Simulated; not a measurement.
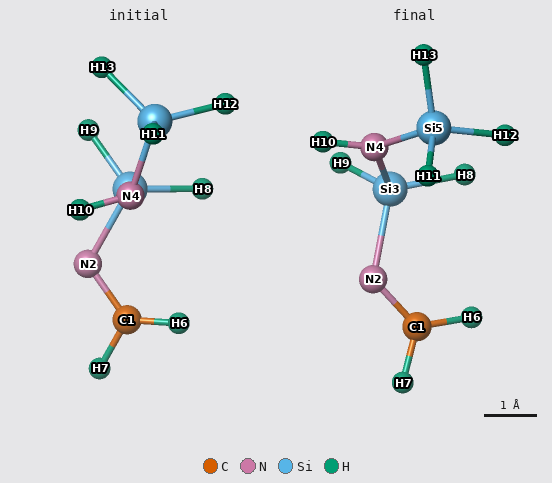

The structure of CH₈N₂Si₂ (coarse preliminary run) before (left) and after (right) a relaxation, at one scale.

The picture is a ball-and-stick view, seen from a free direction.

The start comes from a force field.

Computed with RKS PBE-D4/def2-SVP.

Input
```yaml
crystal:
  periodic: [false, false, false]
  atoms:
    - {symbol: C, position_ang: [-2.171200, -0.692400, 1.321300]}
    - {symbol: N, position_ang: [-1.953300, 0.257400, 0.436500]}
    - {symbol: Si, position_ang: [-0.657400, -0.071100, -0.638700]}
    - {symbol: N, position_ang: [0.751900, 0.328400, 0.364000]}
    - {symbol: Si, position_ang: [2.086300, 0.366300, -0.580700]}
    - {symbol: H, position_ang: [-1.674500, -1.587100, 1.427100]}
    - {symbol: H, position_ang: [-3.028400, -0.481800, 2.014300]}
    - {symbol: H, position_ang: [-0.569600, -1.492700, -0.975400]}
    - {symbol: H, position_ang: [-0.707700, 0.852300, -1.744100]}
    - {symbol: H, position_ang: [0.486900, 1.234800, 0.780400]}
    - {symbol: H, position_ang: [3.184200, 0.709800, 0.374500]}
    - {symbol: H, position_ang: [2.355400, -0.934900, -1.176600]}
    - {symbol: H, position_ang: [1.917900, 1.476400, -1.587800]}
basis:
  gaussian: {orbitals: def2-SVP}
hamiltonian: {xc: pbe, dispersion: d4}
relax: {f_tol: 0.03, max_steps: 200}
```

Describe what moved and what it gained.

Answer. After 21 accepted moves (24 points after the start) the energy has fallen by 116.8 kJ/mol. Largest force component: 5.2 eV/Å at the start, 0.017 eV/Å at the end. The line search rejected the trial steps at points 10, 14, 22 of the run, counted from 0. The atom that moves furthest after the best rigid fit is H10 (1.51 Å). By element the largest moves are H 1.51 Å, N 1.20 Å, Si 0.35 Å, C 0.32 Å. Among the contacts that change: Si3–Si5 2.779 → 3.147 Å, N4–Si5 1.635 → 1.755 Å, C1–H6 1.029 → 1.124 Å, Si3–H9 1.441 → 1.502 Å. Bond angles that change, for instance: Si3–N4–Si5 109.1° → 128.0°, Si3–N4–H10 102.8° → 114.9°, C1–N2–Si3 114.1° → 124.5°. Among other motions, groups turn about N2–Si3 by about 45°.

Cost: a run of the calculation behind this (13 atoms in its input) needed 33 s on 4 threads of Intel Xeon Platinum 8175M. Command: `dft run in.yaml --threads 4 --pin off --events-out ev --progress --plain --max-ram 10444MiB`. The host was shared, and the program was a development build.
